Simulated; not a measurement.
# Decaying states in the gap of CsPbBr2F, part 3 of 3

A new crystal, CsPbBr2F: structure, gap and complex bands. It is built by putting F for part of the Br in the CsPbBr3 structure of space group Pm-3m, with the volume rescaled by atomic radii. The parent structure comes from the Materials Project.

PBE DFT, plane waves, PAW files (the session's first sound run).

So far, gap on the k-mesh (eV): step 3 (band edges) 2.05; step 4 (complex bands, plane (100), k-mesh 4×6×4) 2.05.

The structure was built from a prototype and need not be the compound's stable phase.

**7. A repeat with changed settings: output.transmission.temperature = 77.0**

This step: PBE DFT, plane waves, PAW files; complex bands by layer matching along the plane's normal; changed: output.transmission.temperature = 77.0.

This run repeats an earlier one, its twin (the complex run, plane (100)), with one setting changed (output.transmission.temperature; files written aside). It is meant to test how the leads' temperature enters. Where the input is shown as a difference, that is against the step before, not the twin.

Contents of input.yaml:

```yaml
crystal:
  lattice:
    - [6.141249599, 0.0, 0.0]
    - [0.0, 4.791514736, 0.0]
    - [0.0, 0.0, 6.141249599]
  atoms:
    - { symbol: Cs, position: [0.0, 0.0, 0.0] }
    - { symbol: Pb, position: [0.5, 0.5, 0.5] }
    - { symbol: Br, position: [0.0, 0.5, 0.5] }
    - { symbol: Br, position: [0.5, 0.5, 0.0] }
    - { symbol: F, position: [0.5, 0.0, 0.5] }
kpoints:
  mp_grid: { grid: [4, 6, 4] }
scf:
  occupations: { method: fixed }
hamiltonian:
  xc: pbe
output:
  eigenvalues: true
  transmission:
    leads: [[0, 0]]
    kpoints: [[0.0, 0.0], [-0.5, -0.5]]
    e_range: [-1.0, 3.05]
    de: 0.08
    temperature: 77.0
```

Started as:

```
> dft run input.yaml --threads 2 --pin off --max-ram 4096MiB --backend cpu --events-out ev --progress --plain --runs-dir out
```

Numbers of over 12 decimals in the logs are rounded to 6 here.

Output:

```text
[...]
Crystal: 5 atoms, lattice volume = 180.712 Å³
Basis set: ecut = 420 eV, 3485 PW (Γ)
Bands: 27, of which v1, the nominal top of the filled ones, is band 22 counted from 1 (21 counted from 0)
Symmetry: 16 space group operations
[...]
k-points: 24 of 96
[...]
SCF iter   1: F=—  HF=-23957.655767 eV  |F-HF|=—  |Δ(HF+E_count)|=         —  Δρ=9.71e-4  dr2=2.08e-3  ethr=1.77e-3  ⟨swp⟩=5.0  Hψ=2533  notcnv=0  defer=64
[...]
SCF iter   6: F=-23957.656612 eV  HF=-23957.656612 eV  |F-HF|=3.77e-8  |Δ(HF+E_count)|=   1.70e-6  Δρ=3.34e-6  dr2=1.78e-8  ethr=2.27e-10  ⟨swp⟩=10.0  Hψ=3380  notcnv=0
SCF 1 converged in 6 iterations: F = -23957.656612 eV  dr2 = 1.78e-8
[...]
transmission: 12 of 24 steps passed
transmission: 24 of 24 steps passed
SCF converged after 6 iterations
Free energy (F): -23957.656612 eV
[...]
Internal energy: -23957.656612 eV  (E = F + TS)
E sigma→0 (E₀):  -23957.656612 eV
Fermi energy:    3.404846 eV
[...]
--- Band table (eV; the first three rows and the last of 24) ---
  k-point 0: bands = [... 18 lower, 1.5908, 1.5908, 1.6723, 1.7742, 6.8950, 7.7490, 8.4154, 8.5588, ... 1 higher]
  k-point 1: bands = [... 18 lower, 1.5146, 1.5702, 1.6600, 1.7396, 7.1825, 7.6262, 8.1841, 8.3311, ... 1 higher]
  k-point 2: bands = [... 18 lower, 1.4329, 1.6400, 1.7136, 2.0975, 6.1119, 7.9028, 8.2812, 8.4254, ... 1 higher]
  k-point 23: bands = [... 18 lower, 1.5635, 1.5635, 1.8294, 3.4048, 5.4544, 5.4544, 6.0495, 8.7362, ... 1 higher]
--- Transmission ---
  basis      : 253 plane waves across, 12 finite elements along
  points     : 2, as listed
[...]
channels       : 0.000000e0 a spin
[...]
slowest decay  : 0.1291 /Å at (-0.5000, -0.5000)
```

It took 55 s on 2 threads of Arm Neoverse V2, shared host; peak memory 0.84 GiB; 86 s of CPU time.

Numbers from this step:

```
decay constant at the filling level, zone centre          : 0.1942 Å⁻¹
decay constant at the filling level, slowest listed point : 0.1291 Å⁻¹
```

K parallel (0, 0); values up to 1.5 1/Å, a degenerate pair printed once or twice; energies at which all values exceed this have no row. Im kz of the slowest decaying states against energy, zero at the highest filled level on the SCF mesh:

```csv
energy (eV),decay 1 (Å⁻¹),decay 2 (Å⁻¹),decay 3 (Å⁻¹),decay 4 (Å⁻¹)
-1.0000,0.120,0.381,0.521,0.531
-0.7600,0.151,0.403,0.555,0.567
-0.5200,0.170,0.417,0.580,0.591
-0.2800,0.183,0.426,0.598,0.608
-0.0400,0.192,0.431,0.611,0.620
0.2800,0.198,0.432,0.623,0.629
0.5200,0.199,0.430,0.628,0.633
0.7600,0.198,0.425,0.631,0.634
1.0000,0.194,0.418,0.631,0.633
1.2400,0.188,0.408,0.630,0.630
1.4800,0.178,0.396,0.626,0.626
1.7200,0.166,0.381,0.620,0.621
1.9600,0.149,0.363,0.612,0.615
2.2800,0.118,0.334,0.599,0.600
2.5200,0.0805,0.307,0.568,0.589
2.7600,0.274,0.534,0.577,0.581
3.0000,0.231,0.496,0.564,0.568
```

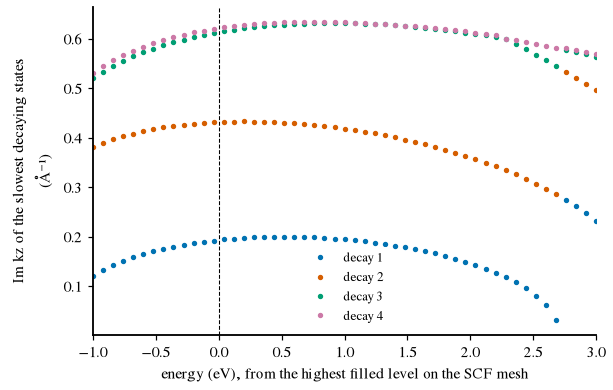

Im kz of the slowest decaying states, plotted against energy.

K parallel (-0.5, -0.5); values up to 1.5 1/Å, a degenerate pair printed once or twice; energies at which all values exceed this have no row. Im kz of the slowest decaying states against energy, zero at the highest filled level on the SCF mesh:

| energy (eV) | decay 1 (Å⁻¹) | decay 2 (Å⁻¹) | decay 3 (Å⁻¹) | decay 4 (Å⁻¹) |
| --- | --- | --- | --- | --- |
| -1.000 | 0.313 | 0.404 | 0.444 | 0.452 |
| -0.520 | 0.370 | 0.482 | 0.496 | 0.700 |
| -0.040 | 0.392 | 0.490 | 0.519 | 0.695 |
| 0.520 | 0.122 | 0.388 | 0.475 | 0.532 |
| 1.000 | 0.129 | 0.361 | 0.443 | 0.534 |
| 1.480 | 0.110 | 0.300 | 0.393 | 0.529 |
| 1.960 | 0.0484 | 0.138 | 0.318 | 0.518 |
| 2.520 | 0.0778 | 0.145 | 0.498 | 0.561 |
| 3.000 | 0.303 | 0.474 | 0.520 | 0.663 |

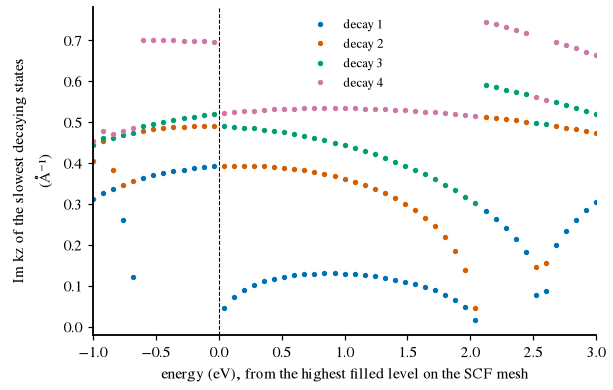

Im kz of the slowest decaying states, plotted against energy.

The temperature enters the conductance and not T(E) itself. No conductance was computed here for it to change.

**8. Outcome**

| Quantity | Value |
| --- | --- |
| band gap | 2.05 eV |
| least decay constant at mid-gap, normal to (100) | 0.129 Å⁻¹ |
| least decay constant at mid-gap, normal to (001) | 0.216 Å⁻¹ |

What this shows: With PBE, the slowest decay at the wavevectors tried is κ = 0.129 Å⁻¹, normal to (100). Through such a film the transmission near mid-gap falls as exp(−2κd), a factor of ten every 8.9 Å. The decay depends on direction: 1.7 times faster normal to (001). A free electron under a barrier of half the gap would need a mass of 0.062 mₑ to decay at this rate. The slowest decay isn't at the zone centre. The compound is made up by substitution; its stability against other phases and against distortions of the cell's symmetry was not tested. A semilocal functional narrows gaps, while spin-orbit coupling, left out here, narrows them in compounds of heavy elements, so the error in κ can go either way.

[Logs are printed without paths, hosts, clocks, repeated set-up lines and the standing remarks that a program may print on its own settings, such as how far it seeks lower states.]

[Hosts, paths, dates, database ids (printed as entryN), source tags and the programs' standing remarks are cut or masked in the printed files.]

[New means built here by substitution; the compound itself may be known and measured.]
